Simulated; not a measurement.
**CH8AsGaO: density, localisation and related maps**

Input file:

```
crystal:
  periodic: [false, false, false]
  atoms:
    - {symbol: Ga, position_ang: [-1.197753, 0.092892, 1.024265]}
    - {symbol: O, position_ang: [0.624731, 0.544212, 0.639073]}
    - {symbol: C, position_ang: [0.900069, 1.486427, -0.372366]}
    - {symbol: H, position_ang: [-1.349530, -0.456046, 2.470714]}
    - {symbol: H, position_ang: [-2.185890, 0.853879, 0.087463]}
    - {symbol: H, position_ang: [0.392804, -0.719002, 0.086235]}
    - {symbol: As, position_ang: [-0.587115, -2.115415, -0.360529]}
    - {symbol: H, position_ang: [0.478540, 2.465602, -0.123067]}
    - {symbol: H, position_ang: [1.982258, 1.592985, -0.479835]}
    - {symbol: H, position_ang: [0.485130, 1.177637, -1.342158]}
    - {symbol: H, position_ang: [0.542185, -2.979891, 0.145900]}
    - {symbol: H, position_ang: [-0.085329, -1.943180, -1.775695]}
basis:
  gaussian: {orbitals: def2-TZVPP}
hamiltonian: {xc: pbe0, dispersion: d4}
output: {orbitals: {seedname: orbitals}}
```

Launched as:

```sh
dft run in.yaml --threads 8 --pin off --events-out ev --progress --plain --max-ram 19148MiB
```

A transition-state structure; geometry: PBE0-D4/def2-TZVP.

Level of theory: RKS PBE0-D4/def2-TZVPP.

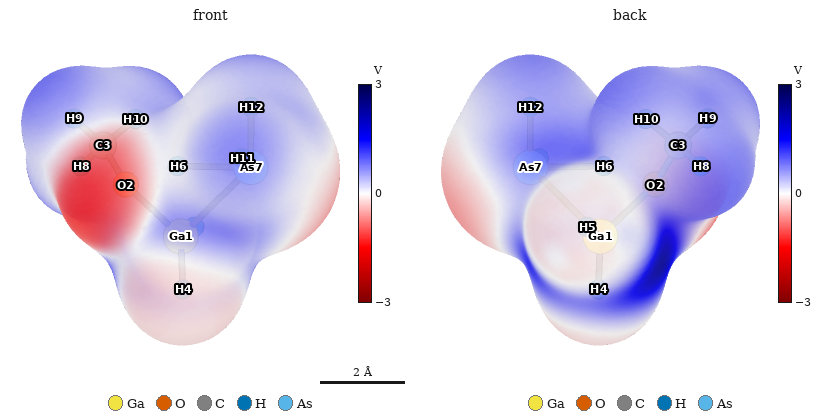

Figure 1. The electrostatic potential painted on the density surface at 0.002 e/bohr³, seen from the front and from behind; red is negative and blue positive.

### Describe the electrostatic potential map.

The most negative region (about −1.2 V) lies over O2, the most positive (about +2.2 V) over Ga1. O2 is a likely acceptor of a hydrogen bond.

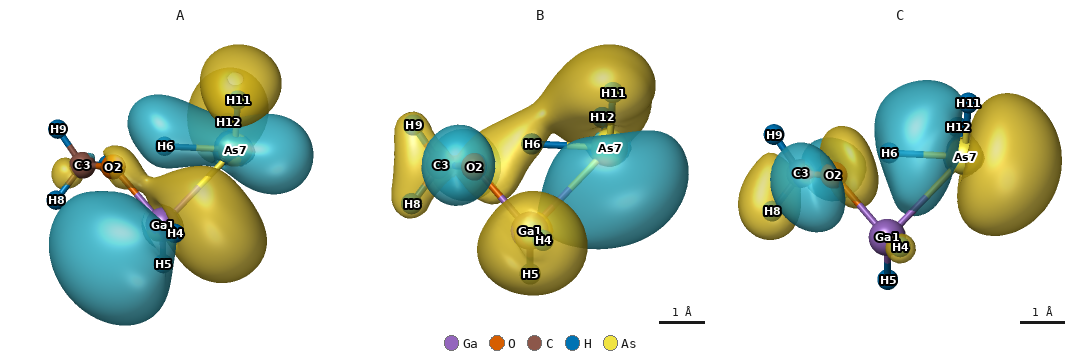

Figure 2. Three frontier orbitals at ±0.06 Å⁻³ᐟ² (yellow and cyan are the two phases), in no order.

### Order the three orbitals by energy and name them.

B is the HOMO−1 (−8.39 eV). By Hirshfeld shares it lies mainly on As7 (about 45 %), O2 (about 10 %), Ga1 (about 10 %), H4 (about 10 %) and H12 (about 10 %). C is the HOMO (−6.71 eV). By Hirshfeld shares it lies mainly on As7 (about 50 %), O2 (about 25 %) and H6 (about 10 %). A is the LUMO (−0.90 eV). It lies mainly on Ga1 (about 45 %), As7 (about 20 %), H11 (about 5 %) and H12 (about 5 %).

### What is the HOMO–LUMO gap?

5.81 eV between the orbital energies.

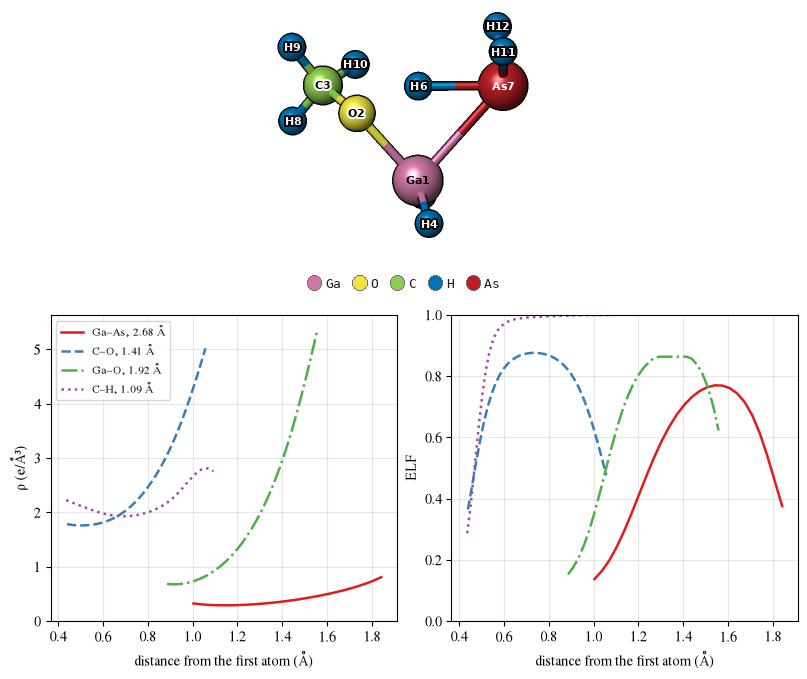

Figure 3. Total electron density and ELF along straight lines between neighbouring atoms. The curves leave out the atomic cores. The structure is drawn too.

### What can be read from the curves?

Ga–As (2.68 Å): the density is about 0.33 e/Å³ at the midpoint, with its minimum of 0.29 e/Å³ about 1.1 Å from Ga; the ELF peaks at about 0.75 in the valence shell of As, 1.1 Å from its nucleus, and is about 0.65 at the midpoint.
C–O (1.41 Å): the density is about 2 e/Å³ at the midpoint, with its minimum of 1.8 e/Å³ about 0.5 Å from C; the ELF peaks at about 0.90 between the atoms; a polar covalent bond.
Ga–O (1.92 Å): ρ is about 0.69 e/Å³ halfway; the ELF peaks at about 0.85 in the valence shell of O, 0.6 Å from its nucleus, and is about 0.25 at the midpoint.
C–H (1.09 Å): ρ at the midpoint is about 2.1 e/Å³; the ELF climbs to about 1 towards the hydrogen, as it does in any bond to H (an ordinary covalent bond to hydrogen).

Time and hardware: a run of the PBE0-D4/def2-TZVPP calculation behind this (12 atoms in its input) took 3 s (wall time) on 8 threads of Arm Neoverse V2. The host was shared, so the time is rough. The program was a development build.
